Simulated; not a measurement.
Run report: C₂H₄B, single-point calculation

C₂H₄B, multiplicity 2, computed with PBE/def2-SVP, UKS.

The geometry was optimised with B3LYP/def2-SVP.

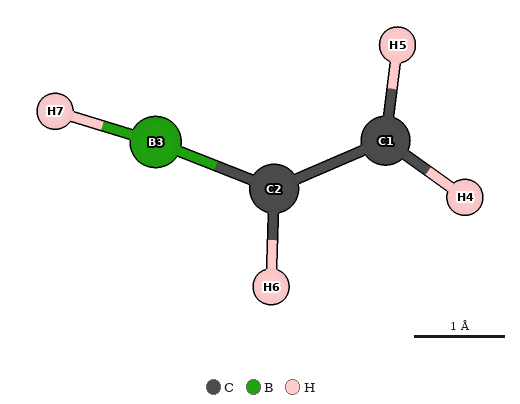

**Figure 1.** The structure as given in the input (ball-and-stick view, seen at a tilt; atoms are numbered from 1 in the order of the input). Bond lengths as drawn: B–C 1.43 Å, B–H 1.18 Å, C–C 1.39 Å and C–H 1.09 to 1.11 Å.

**Input file**
```yaml
crystal:
  periodic: [false, false, false]
  atoms:
    - symbol: C
      position_ang: [-2.051134, 0.369334, 1.066903]
    - symbol: C
      position_ang: [-0.921369, 0.083822, 0.308154]
    - symbol: B
      position_ang: [0.467030, 0.436294, 0.370079]
    - symbol: H
      position_ang: [-3.028243, -0.037194, 0.799259]
    - symbol: H
      position_ang: [-1.999589, 1.007195, 1.952463]
    - symbol: H
      position_ang: [-1.074550, -0.572908, -0.572378]
    - symbol: H
      position_ang: [1.626555, 0.675057, 0.344221]
basis:
  gaussian:
    orbitals: def2-SVP
magnetization:
  spin_polarized: true
  initial_magnetization: 1
hamiltonian:
  xc: pbe
```

Machine: 1 thread of Arm Neoverse V1, 24 GiB of memory available, shared host.

Launched with:
```bash
dft run input.yaml --threads 1 --pin off --max-ram 3480MiB --events-out events.jsonl --progress --plain --runs-dir runs
```

**What the program printed**
```
Functional definition: PBE
  name "PBE"
  parameter kappa = 0.804
  parameter beta = 0.06672455060314922
  exchange = pbe_x(kappa = kappa, mu = beta*pi^2/3)
  correlation = pbe_c(beta = beta)
702 factors; their error is unknown
mean field evaluation 1: about -2796.7061 eV, gradient 4.0e1 eV
mean field evaluation 2: about -2737.7089 eV, gradient 9.6e1 eV
mean field evaluation 4: about -2804.5755 eV, gradient 1.5e1 eV
mean field evaluation 8: about -2805.9912 eV, gradient 8.7e-2 eV
mean field evaluation 16: about -2805.9612 eV, gradient 2.4e-5 eV
mean field evaluation 32: about -2805.9342 eV, gradient 2.0e0 eV
mean field -2805.96117492 eV, -103.1171712293 hartree, gradient 2.5e-5 eV, S^2 0.764101; 3 other end points of the search recorded, 0 dependent functions left out
reference -2805.96120531 eV, -103.1171723463 hartree; 11, 10 occupied and 51, 52 virtual orbitals, 702 factors
Total energy: -2805.96120531 eV, -103.1171723463 hartree
```

**Key numbers**

| quantity | value |
| --- | --- |
| outcome | converged |
| total energy | −103.117172 hartree |
| basis functions | 62 |
| ⟨S²⟩ | 0.764 |
| SCF solution under orbital rotations | stable |
| wall time | 2.8 s |
| peak memory | 0.12 GiB |
